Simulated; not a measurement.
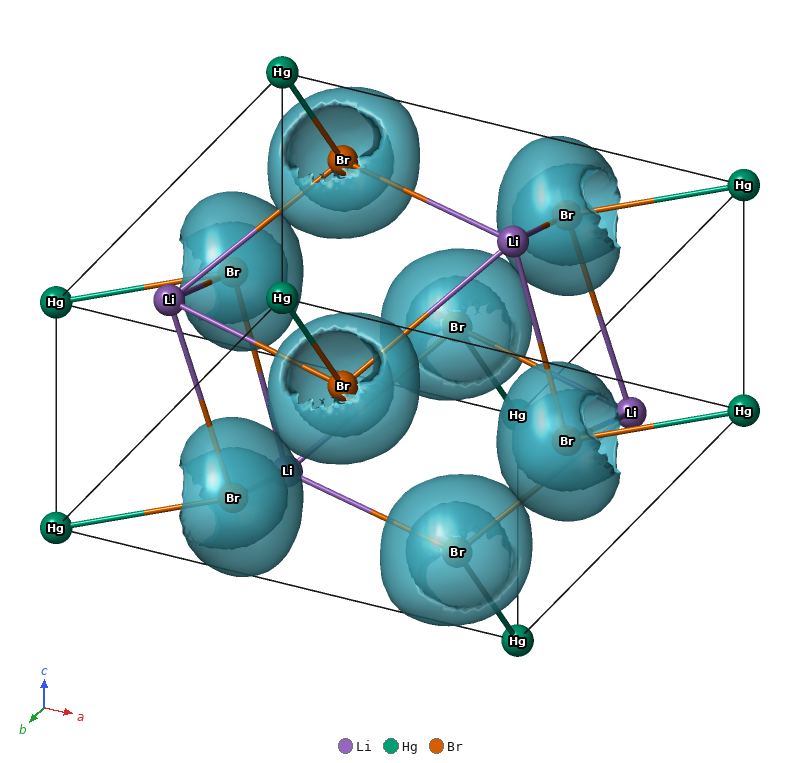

Figure. Li$_{2}$HgBr$_{4}$. Isosurface of the electron localisation function at 0.85 (cyan), seen at an oblique angle. Only the valence region is drawn (cores and ρ < 0.01 e/Å³ removed). Sticks mark near contacts.

Space group P4/mmm; a cell that goes back to a database of computed crystals (as listed there, or changed since), not necessarily the ambient phase; started from the K2PdCl4-123 prototype, which need not be the ambient phase.

Computed with DFT, r2SCAN+rVV10, plane waves, PAW.

The calculation's input:

```
crystal:
  lattice:
    - [7.2942377632, 0.0, 0.0]
    - [0.0, 7.2942377632, 0.0]
    - [0.0, 0.0, 3.6930821914]
  atoms:
    - { symbol: Li, position: [0.5, 0.0, 0.5] }
    - { symbol: Li, position: [0.0, 0.5, 0.5] }
    - { symbol: Hg, position: [0.0, 0.0, 0.0] }
    - { symbol: Br, position: [0.2571161882, 0.7428838118, 0.0] }
    - { symbol: Br, position: [0.2571161882, 0.2571161882, 0.0] }
    - { symbol: Br, position: [0.7428838118, 0.7428838118, 0.0] }
    - { symbol: Br, position: [0.7428838118, 0.2571161882, 0.0] }
kpoints:
  mp_grid: { grid: [4, 4, 8] }
  band_path:
    path:
      - [0.0, 0.0, 0.0]
      - [0.0, 0.5, 0.0]
      - [0.5, 0.5, 0.0]
      - [0.0, 0.0, 0.5]
      - [0.0, 0.5, 0.5]
      - [0.5, 0.5, 0.5]
    npoints: 1
hamiltonian:
  xc: r2scan
  dispersion: rvv10
scf:
  occupations: { method: fermi_dirac, width: 0.03 }
  n_extra_bands: 5
output:
  forces: true
  stress: true
  eigenvalues: true
  write_density: true
  write_potential: true
  elf: true
  volumetric_format: npy
```

Command:

```sh
dft run input.yaml --threads 4 --pin off --max-ram 4608MiB --backend cpu --events-out ev --progress --plain --runs-dir out
```

Below, planes, directions and counts refer to the conventional cell (a = 7.29 Å, b = 7.29 Å, c = 3.69 Å, α = 90.00°, β = 90.00°, γ = 90.00°).

> Where are the electrons localised?

The ELF exceeds this value in four regions wrapped around Br (the valence shell of each), counted in one cell of 7 atoms. Regions shared between cells count once.

Values along some short contacts:
Hg–Br (2.65 Å): the ELF is about 0.30 at the midpoint. Li–Br (3.17 Å): the ELF is about 0.65 at the midpoint: a largely ionic contact.

Run time: the r2SCAN+rVV10 single point behind this (7 atoms in its input) took 14 s (wall time) on 4 threads of Arm Neoverse V1, with a peak memory of 1.1 GiB. The host was shared with other jobs. The program was a development build.
